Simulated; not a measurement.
**MgSnI2: from a guess to a relaxed structure**

Aim: relax a trial structure of MgSnI2 and see where it ends.

Computed with an electronic-structure code (DFT PBE, scalar-relativistic, plane waves, PAW, unless a step's input says otherwise).

**1. The starting structure**

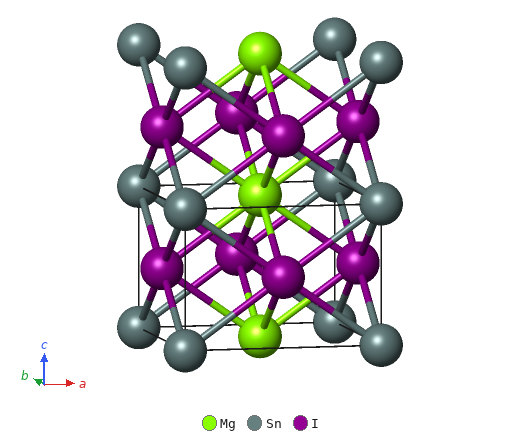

The starting structure, seen slightly off an axis (magnesium green, tin teal, iodine purple). 1×1×2 cells are drawn. Atoms on the faces are drawn again on the opposite ones.

Coordinates:

```
Mg Sn I
1.0
     5.40115    0.00000    0.00000
     0.00000    5.40115    0.00000
     0.00000    0.00000    3.81919
Mg Sn I
1 1 2
Direct
  0.50000 0.50000 0.00000
  0.00000 0.00000 0.00000
  0.50000 0.00000 0.50000
  0.00000 0.50000 0.50000
```

The cell is invented: ordered mixture on the cation sites of caesium chloride (P4/mmm, No. 123). Lengths come from tabulated atomic sizes and are only a guess.

**2. A first look at the guess**

The input, input.yaml:

```yaml
crystal:
  lattice:
    - [5.40115042, 0.0, 0.0]
    - [0.0, 5.40115042, 0.0]
    - [0.0, 0.0, 3.81919009]
  atoms:
    - { symbol: Mg, position: [0.5, 0.5, 0.0] }
    - { symbol: Sn, position: [0.0, 0.0, 0.0] }
    - { symbol: I, position: [0.5, 0.0, 0.5] }
    - { symbol: I, position: [0.0, 0.5, 0.5] }
basis:
  ecutwfc: 420
kpoints:
  mp_grid: { grid: [4, 4, 4] }
hamiltonian:
  xc: pbe
scf:
  occupations: { method: gaussian, width: 0.1 }
  lower_state_search: "off"
output:
  forces: true
  stress: true
  eigenvalues: true
```

The run is started by

```sh
$ dft run input.yaml --threads 1 --pin off --max-ram 2048MiB --backend cpu --events-out ev --progress --plain --runs-dir out
```

Standard output, cut to the lines that bear on the results:

```text
[...]
SCF converged after 7 iterations
Free energy (F): -22974.042641 eV
[...]
E sigma→0 (E₀):  -22974.039827 eV
Entropy (-TS):   -0.005628 eV (-1.407 meV/atom)
Fermi energy:    10.450628 eV
[...]
--- Forces (eV/Å), atoms counted from 1 ---
  atom   1  Mg     0.00000000    -0.00000000    -0.00000000
  atom   2  Sn     0.00000000     0.00000000     0.00000000
  atom   3  I     -0.00000000    -0.00000000    -0.00000000
  atom   4  I      0.00000000    -0.00000000     0.00000000
[...]
--- Stress (GPa, compression-positive) ---
        3.726408       0.000000      -0.000000
        0.000000       3.726408      -0.000000
       -0.000000      -0.000000       4.621446
  P = ⅓ Tr σ = 4.0248 GPa (40.248 kbar)
--- Band table (eV; the first three rows and the last of 18) ---
[...]
```

It took 3.5 s on 1 thread of Arm Neoverse V2, shared host; peak memory 0.38 GiB.

Read-out: pressure 4.0 GPa, largest force 0.00 eV/Å, gap on this mesh none (metal). A guess like this is first relaxed loosely on the coarse mesh.

**3. A loose first relaxation**

Edit input.yaml of step 2 so:

```diff
@@ -23 +23,6 @@
   eigenvalues: true
+relax:
+  adjacent_minimum: "off"
+  f_tol: 0.04
+  max_steps: 70
+  cell: { stress_tol: 0.4 }
```

The run is started by

```sh
$ dft run input.yaml --threads 1 --pin off --max-ram 2048MiB --backend cpu --events-out ev --progress --plain --runs-dir out
```

Standard output:

```text
Warning: RAYON_NUM_THREADS=1 ignored (pool sized by the plan → 1); use --threads N
Engine: dft, aarch64-unknown-linux-gnu
Pseudopotentials: kind: paw
Pseudopotential: Mg, paw, valence charge 10, recommended cutoff 420 eV (normal), Mg.paw
Pseudopotential: Sn, paw, valence charge 14, recommended cutoff 420 eV (normal), Sn.paw
Pseudopotential: I, paw, valence charge 17, recommended cutoff 420 eV (normal), I.paw
Functional definition: PBE
  parameter kappa = 0.804
  parameter beta = 0.06672455060314922
  exchange = pbe_x(kappa = kappa, mu = beta*pi^2/3)
  correlation = pbe_c(beta = beta)
Crystal: 4 atoms, lattice volume = 111.415 Å³
Basis set: ecut = 420 eV, 2137 PW (Γ), exchange–correlation on 80×80×54 points (8 copies of the dense FFT grid, shifted against one another)
Bands: 35, of which v1, the nominal top of the filled ones, is band 29 counted from 1 (28 counted from 0)
Symmetry: 16 space group operations
Space group: P4/mmm (ITA 123), of the structure as read, at distance tolerance 4.8e-5 Å
k-points: 18 of 64
Non-local potential: Mg, projectors of the file, l = 0: 3, l = 1: 2, l = 2: 1
Non-local potential: Sn, projectors of the file, l = 0: 2, l = 1: 2, l = 2: 2, l = 3: 2
Non-local potential: I, projectors of the file, l = 0: 2, l = 1: 2, l = 2: 2, l = 3: 2
PAW form: soft (Blöchl's): semilocal exchange-correlation on the pseudo side does not see the compensation charge
PAW one-centre angular grid: Mg, 110 points (default); XC on 64 Gauss nodes
PAW one-centre angular grid: Sn, 590 points (default); XC on 64 Gauss nodes
PAW one-centre angular grid: I, 590 points (default); XC on 64 Gauss nodes
Initial density: superposition of atomic densities (neutral atoms: chi_scale 0, normalization atom), corrected by the library's trained network
Initial wavefunctions: pseudopotential atomic-orbital guess
Functional: x = pbe(κ = 0.804, μ = 0.2195149727645171), c = pbe(β = 0.06672455060314922)
SCF iter   1: F=—  HF=-22974.047443 eV  |F-HF|=—  |Δ(HF+E_count)|=         —  Δρ=1.77e-3  dr2=8.19e-3  ethr=1.77e-3  ⟨swp⟩=8.3  Hψ=2841  notcnv=0
preconditioner: auto → Kerker (q_TF=auto, 2.447 Å⁻¹)  [metal: Δε(μ)=0.131 eV  Ē_g=8.823 eV  σ=0.100 eV  W_gap=0.48  n_scr=30 (ndim 8)  ℏωp=15.7 eV  f_vac=0.000  D(μ)=0.98/eV (n_scr^D=4)]
SCF iter   2: F=—  HF=-22974.043857 eV  |F-HF|=—  |Δ(HF+E_count)|=   3.59e-3  Δρ=1.24e-3  dr2=4.05e-3  ethr=1.41e-5  ⟨swp⟩=2.0  Hψ=1072  notcnv=0
SCF iter   3: F=—  HF=-22974.042777 eV  |F-HF|=—  |Δ(HF+E_count)|=   1.08e-3  Δρ=4.04e-4  dr2=1.63e-4  ethr=6.99e-6  ⟨swp⟩=2.0  Hψ=795  notcnv=0
SCF iter   4: F=—  HF=-22974.042665 eV  |F-HF|=—  |Δ(HF+E_count)|=   1.12e-4  Δρ=2.00e-4  dr2=5.23e-5  ethr=2.82e-7  ⟨swp⟩=2.7  Hψ=1251  notcnv=0
SCF iter   5: F=—  HF=-22974.042648 eV  |F-HF|=—  |Δ(HF+E_count)|=   1.68e-5  Δρ=9.16e-5  dr2=1.12e-5  ethr=9.02e-8  ⟨swp⟩=2.0  Hψ=1137  notcnv=0
SCF iter   6: F=—  HF=-22974.042641 eV  |F-HF|=—  |Δ(HF+E_count)|=   6.95e-6  Δρ=2.20e-5  dr2=5.75e-7  ethr=1.93e-8  ⟨swp⟩=2.0  Hψ=1117  notcnv=0
SCF iter   7: F=-22974.042641 eV  HF=-22974.042641 eV  |F-HF|=2.10e-8  |Δ(HF+E_count)|=   2.74e-7  Δρ=6.12e-6  dr2=5.72e-8  ethr=1.72e-10  ⟨swp⟩=9.6  Hψ=2982  notcnv=0
SCF 1 converged in 7 iterations: F = -22974.042641 eV  dr2 = 5.72e-8
relax step   1: F+E_penalty+E_count = -22974.04264068 eV  Δ(F+E_penalty+E_count) = +0.000e0 eV  max|allowed force component| = 1.482e-28 eV/Å  Δτ_max = 0.0000 Å  P = +4.025 GPa  Ω = 111.415 Å³  (7 SCF iters, dr2 threshold 1.00e-7 eV, accepted)
Crystal: 4 atoms, lattice volume = 123.195 Å³
Basis set: ecut = 420 eV, 2417 PW (Γ), exchange–correlation on 80×80×54 points (8 copies of the dense FFT grid, shifted against one another)
Initial density: handed on by an earlier stage of this run
Initial wavefunctions: those handed on with the density
iter 1 solved again at ethr=1.38e-4 eV; its pass at ethr=3.10e-3 eV (dr2=8.00e-2 eV) is discarded
SCF iter   1: F=—  HF=-22974.216265 eV  |F-HF|=—  |Δ(HF+E_count)|=         —  Δρ=4.61e-3  dr2=7.88e-2  ethr=1.38e-4  ⟨swp⟩=1.6  Hψ=3562  notcnv=0
preconditioner: auto → Kerker (q_TF=auto, 2.406 Å⁻¹)  [metal: Δε(μ)=0.049 eV  Ē_g=8.511 eV  σ=0.100 eV  W_gap=0.26  n_scr=30 (ndim 8)  ℏωp=15.0 eV  f_vac=0.000  D(μ)=3.46/eV (n_scr^D=26)]
SCF iter   2: F=—  HF=-22974.198754 eV  |F-HF|=—  |Δ(HF+E_count)|=   1.75e-2  Δρ=2.83e-3  dr2=3.09e-2  ethr=1.36e-4  ⟨swp⟩=1.9  Hψ=685  notcnv=0
SCF iter   3: F=—  HF=-22974.188425 eV  |F-HF|=—  |Δ(HF+E_count)|=   1.03e-2  Δρ=7.13e-4  dr2=1.17e-3  ethr=5.33e-5  ⟨swp⟩=2.0  Hψ=858  notcnv=0
SCF iter   4: F=—  HF=-22974.188204 eV  |F-HF|=—  |Δ(HF+E_count)|=   2.20e-4  Δρ=3.24e-4  dr2=2.33e-4  ethr=2.02e-6  ⟨swp⟩=2.0  Hψ=964  notcnv=0
SCF iter   5: F=—  HF=-22974.188168 eV  |F-HF|=—  |Δ(HF+E_count)|=   3.60e-5  Δρ=6.14e-5  dr2=6.48e-6  ethr=4.02e-7  ⟨swp⟩=2.1  Hψ=989  notcnv=0
SCF iter   6: F=-22974.188170 eV  HF=-22974.188170 eV  |F-HF|=1.44e-7  |Δ(HF+E_count)|=   1.77e-6  Δρ=1.74e-5  dr2=3.15e-7  ethr=6.90e-10  ⟨swp⟩=6.6  Hψ=3288  notcnv=0
SCF 2 converged in 6 iterations: F = -22974.188170 eV  dr2 = 3.15e-7
relax step   2: F+E_penalty+E_count = -22974.18816991 eV  Δ(F+E_penalty+E_count) = -1.455e-1 eV  max|allowed force component| = 2.061e-29 eV/Å  Δτ_max = 0.0000 Å  P = +0.313 GPa  Ω = 123.195 Å³  energy of the carried Pulay correction = -1.508e-3 eV  (6 SCF iters, dr2 threshold 4.00e-7 eV, accepted)
Crystal: 4 atoms, lattice volume = 124.304 Å³
iter 1 solved again at ethr=1.59e-6 eV; its pass at ethr=3.10e-3 eV (dr2=9.22e-4 eV) is discarded
SCF iter   1: F=—  HF=-22974.189819 eV  |F-HF|=—  |Δ(HF+E_count)|=         —  Δρ=4.63e-4  dr2=8.31e-4  ethr=1.59e-6  ⟨swp⟩=3.0  Hψ=3035  notcnv=0
preconditioner: auto → Kerker (q_TF=auto, 2.403 Å⁻¹)  [metal: Δε(μ)=0.059 eV  Ē_g=8.402 eV  σ=0.100 eV  W_gap=0.31  n_scr=30 (ndim 8)  ℏωp=14.9 eV  f_vac=0.000  D(μ)=3.36/eV (n_scr^D=18)]
SCF iter   2: F=—  HF=-22974.189651 eV  |F-HF|=—  |Δ(HF+E_count)|=   1.68e-4  Δρ=2.75e-4  dr2=3.01e-4  ethr=1.43e-6  ⟨swp⟩=1.0  Hψ=630  notcnv=0
SCF iter   3: F=—  HF=-22974.189579 eV  |F-HF|=—  |Δ(HF+E_count)|=   7.17e-5  Δρ=6.49e-5  dr2=9.72e-6  ethr=5.20e-7  ⟨swp⟩=2.0  Hψ=766  notcnv=0
SCF iter   4: F=—  HF=-22974.189579 eV  |F-HF|=—  |Δ(HF+E_count)|=   9.35e-7  Δρ=2.81e-5  dr2=1.96e-6  ethr=1.68e-8  ⟨swp⟩=2.2  Hψ=830  notcnv=0
SCF iter   5: F=-22974.189578 eV  HF=-22974.189578 eV  |F-HF|=1.51e-8  |Δ(HF+E_count)|=   3.63e-7  Δρ=5.36e-6  dr2=6.34e-8  ethr=6.90e-10  ⟨swp⟩=7.4  Hψ=2636  notcnv=0
SCF 3 converged in 5 iterations: F = -22974.189578 eV  dr2 = 6.34e-8
relax step   3: F+E_penalty+E_count = -22974.18957813 eV  Δ(F+E_penalty+E_count) = -1.408e-3 eV  max|allowed force component| = 1.233e-29 eV/Å  Δτ_max = 0.0000 Å  P = +0.081 GPa  Ω = 124.304 Å³  energy of the carried Pulay correction = -1.642e-3 eV  (5 SCF iters, dr2 threshold 4.00e-7 eV, accepted)
Initial wavefunctions: pseudopotential atomic-orbital guess (no wavefunctions were taken with the density)
iter 1 solved again at ethr=2.86e-7 eV; its pass at ethr=3.10e-3 eV (dr2=1.66e-4 eV) is discarded
SCF iter   1: F=—  HF=-22974.176118 eV  |F-HF|=—  |Δ(HF+E_count)|=         —  Δρ=1.12e-3  dr2=3.94e-5  ethr=2.86e-7  ⟨swp⟩=3.6  Hψ=4445  notcnv=0
preconditioner: auto → Kerker (q_TF=auto, 2.403 Å⁻¹)  [metal: Δε(μ)=0.061 eV  Ē_g=8.395 eV  σ=0.100 eV  W_gap=0.32  n_scr=30 (ndim 8)  ℏωp=14.9 eV  f_vac=0.000  D(μ)=3.26/eV (n_scr^D=18)]
SCF iter   2: F=—  HF=-22974.187202 eV  |F-HF|=—  |Δ(HF+E_count)|=   1.11e-2  Δρ=5.69e-4  dr2=8.81e-6  ethr=6.79e-8  ⟨swp⟩=2.0  Hψ=796  notcnv=0
SCF iter   3: F=—  HF=-22974.190935 eV  |F-HF|=—  |Δ(HF+E_count)|=   3.73e-3  Δρ=4.11e-5  dr2=1.00e-7  ethr=1.52e-8  ⟨swp⟩=2.0  Hψ=802  notcnv=0
SCF iter   4: F=—  HF=-22974.190956 eV  |F-HF|=—  |Δ(HF+E_count)|=   2.14e-5  Δρ=2.92e-6  dr2=1.51e-8  ethr=1.73e-10  ⟨swp⟩=2.0  Hψ=1051  notcnv=0
SCF iter   5: F=—  HF=-22974.190956 eV  |F-HF|=—  |Δ(HF+E_count)|=   1.07e-8  Δρ=1.45e-6  dr2=4.47e-9  ethr=4.41e-12  ⟨swp⟩=6.8  Hψ=2583  notcnv=0
SCF iter   6: F=-22974.190956 eV  HF=-22974.190956 eV  |F-HF|=3.64e-12  |Δ(HF+E_count)|=   2.18e-9  Δρ=3.26e-7  dr2=2.62e-10  ethr=4.41e-12  ⟨swp⟩=4.1  Hψ=1944  notcnv=0
SCF 4 converged in 6 iterations: F = -22974.190956 eV  dr2 = 2.62e-10
relax step   4: F+E_penalty+E_count = -22974.19095631 eV  Δ(F+E_penalty+E_count) = -1.378e-3 eV  max|allowed force component| = 1.085e-29 eV/Å  Δτ_max = 0.0000 Å  P = +0.075 GPa  Ω = 124.304 Å³  stress off target by 1.49e-1 GPa  SCF on the basis re-selected at this cell (its energy is not comparable with the rows above)  (6 SCF iters)
basis re-selected at this cell: Δ(F+E_penalty+E_count) = -1.378e-3 eV, ΔP = -0.006 GPa vs the last step (what re-selecting the basis moved, of the pressure what is left beyond the Pulay correction that the steps carried, after the strain that the cell walked since its last selection, with what the two solves' SCF thresholds leave and, on support functions, any second-order correction that the steps lacked; it is no measure of the basis error at this ecutwfc). This SCF's stress stands 1.49e-1 GPa from its target on what of the cell is left free (relax.cell.stress_tol is 4.00e-1 GPa) and its largest allowed force component is 1.08e-29 eV/Å (relax.f_tol is 4.00e-2 eV/Å): within both
SCF converged after 6 iterations
Free energy (F): -22974.190956 eV
Harris-Foulkes:  -22974.190956 eV  (|F-HF|=3.64e-12)
Internal energy: -22974.174650 eV  (E = F + TS)
E sigma→0 (E₀):  -22974.182803 eV
Entropy (-TS):   -0.016307 eV (-4.077 meV/atom)
Fermi energy:    8.842274 eV
--- Per-component energies (eV) ---
  E_band       = -1173.283397
  E_kinetic    = 636.667163
  E_local      = -6088.522027  (includes V_loc(G=0)·N_el)
  E_nonlocal   = -120.012958
  E_hartree    = 2998.846071
  E_xc         = -667.252029
  E_vxc        = -389.696686  (∫ρ·V_xc dr)
  E_paw        = -14056.668891  (= ΣΔE_a)
  E_vpaw       = -1209.411817  (= ΣTr[D̂ρ^β])
  E_aug_tail   = -0.000014  (compensation charges beyond the density's cutoff)
  E_ewald      = -5677.231965
  E_smearing   = -0.016307  (= −TS)
  E_closure    = 0.000000  (closes the sum)
  Σ components = -22974.190956   (vs F -22974.190956, Δ=0.00e0)
--- Forces (eV/Å), atoms counted from 1 ---
  atom   1  Mg     0.00000000    -0.00000000     0.00000000
  atom   2  Sn    -0.00000000    -0.00000000     0.00000000
  atom   3  I      0.00000000     0.00000000     0.00000000
  atom   4  I     -0.00000000     0.00000000     0.00000000
  max |Σ_I F_I| component: 1.97e-29 eV/Å
--- Stress (GPa, compression-positive) ---
        0.037603      -0.000000      -0.000000
       -0.000000       0.037603       0.000000
       -0.000000       0.000000       0.148589
  P = ⅓ Tr σ = 0.0746 GPa (0.746 kbar)
--- Band table (eV; the first three rows and the last of 18) ---
  k-point 0: bands = ["-68.6431", "-37.3993", "-37.3985", "-37.3969", "-37.3969", "-37.3921", "-37.3893", "-37.3834", "-37.3834", "-37.3831", "-37.3822", "-35.4052", "-35.3977", "-35.3977", "-13.2906", "-13.2886", "-13.2804", "-13.2693", "-13.2693", "-5.6531", "-4.7190", "1.9654", "3.2079", "3.2079", "5.4312", "5.6345", "5.6345", "6.5495", "6.9139", "11.3933", "11.3933", "11.6101", "11.7102", "11.9122", "13.3078"]
  k-point 1: bands = ["-68.6431", "-37.3989", "-37.3980", "-37.3971", "-37.3971", "-37.3920", "-37.3893", "-37.3836", "-37.3836", "-37.3828", "-37.3820", "-35.4056", "-35.3976", "-35.3976", "-13.2893", "-13.2882", "-13.2739", "-13.2739", "-13.2678", "-5.4298", "-4.5810", "1.4403", "3.6321", "3.6321", "4.8175", "5.2665", "5.9030", "5.9030", "8.0656", "9.3069", "9.3069", "9.3462", "12.2376", "12.2718", "13.0816"]
  k-point 2: bands = ["-68.6431", "-37.3985", "-37.3976", "-37.3972", "-37.3972", "-37.3920", "-37.3893", "-37.3837", "-37.3837", "-37.3825", "-37.3817", "-35.4060", "-35.3976", "-35.3976", "-13.2881", "-13.2879", "-13.2784", "-13.2784", "-13.2551", "-5.1696", "-4.4311", "0.7345", "4.2452", "4.2452", "4.3224", "5.3027", "6.2626", "6.2626", "7.3742", "7.6978", "7.6978", "9.6199", "10.2909", "12.0252", "12.0252"]
  k-point 17: bands = ["-68.6431", "-37.3981", "-37.3981", "-37.3975", "-37.3970", "-37.3907", "-37.3907", "-37.3839", "-37.3835", "-37.3821", "-37.3821", "-35.4060", "-35.3976", "-35.3976", "-13.2881", "-13.2865", "-13.2800", "-13.2800", "-13.2547", "-4.7577", "-4.7577", "1.8840", "2.9078", "3.2242", "3.2242", "3.4725", "6.6148", "6.6821", "7.0158", "11.1170", "11.2133", "11.2133", "13.3227", "13.4358", "13.4358"]
--- Relaxed structure (3 steps of the walk, 3 accepted, 1 SCFs on fresh bases) ---
  F+E_penalty+E_count = -22974.19095631 eV   max|allowed force component| = 1.085e-29 eV/Å   (the final SCF, on the basis selected at the relaxed cell)
  cell:  # Å, volume = 124.3035 Å³
    - [5.572380069062669, 9.187578897227384e-34, 4.539744866865295e-33]
    - [9.187578897227384e-34, 5.572380069062669, 2.2698724334326477e-33]
    - [3.210084381738124e-33, 1.605042190869062e-33, 4.003150745737276]
  atoms:
    - { symbol: Mg, position: [0.5, 0.5, -1.260692646217069e-35] }
    - { symbol: Sn, position: [6.045106791978562e-35, -4.1011662006064234e-35, -1.260692646217065e-35] }
    - { symbol: I, position: [0.5, 3.006012925216295e-35, 0.5000000000000001] }
    - { symbol: I, position: [-5.909300821421442e-35, 0.5, 0.5000000000000001] }
```

Run time: 15 s. Hardware: 1 thread of Arm Neoverse V2, shared host; peak memory 0.41 GiB.

Relaxation path:

| step | E - E(step 1) (eV/cell) | largest force component (eV/Å) | pressure (GPa) | volume (Å³) |
| --- | --- | --- | --- | --- |
| 1 | 0.0000 | 0.0000 | 4.02 | 111.42 |
| 2 | -0.1455 | 0.0000 | 0.31 | 123.19 |
| 3 | -0.1469 | 0.0000 | 0.08 | 124.30 |
| 4 | -0.1483 | 0.0000 | 0.07 | 124.30 |

Step 1 is the start. Step 4 repeats the geometry before it on a plane-wave basis chosen anew for that cell, so its energy need not be comparable with the rows above.

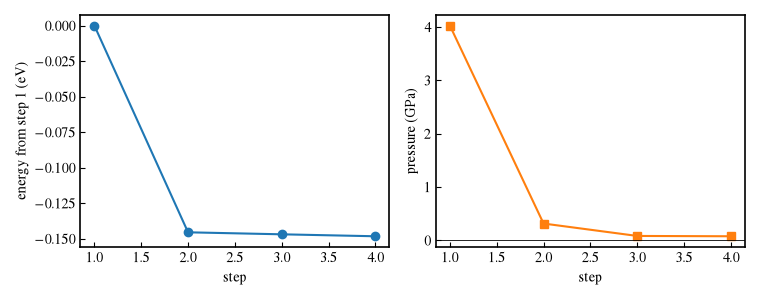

Energy and pressure along the relaxation.

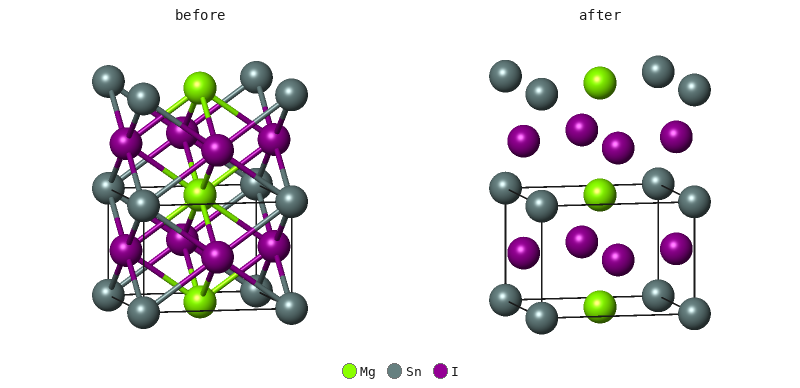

Before and after, at one scale.

|  | before | after | change |
| --- | --- | --- | --- |
| a (Å) | 5.401 | 5.572 | +3.2 % |
| b (Å) | 5.401 | 5.572 | +3.2 % |
| c (Å) | 3.819 | 4.003 | +4.8 % |
| volume (Å³/atom) | 27.85 | 31.08 | +11.6 % |
| shortest distance (Å) | 3.308 | 3.431 | +3.7 % |
| space group (0.01 Å) | P4/mmm | P4/mmm | same |

The run keeps the 16 symmetry operations of the start, so it could not have lowered the symmetry.

(Continued in part 2 of 2.)
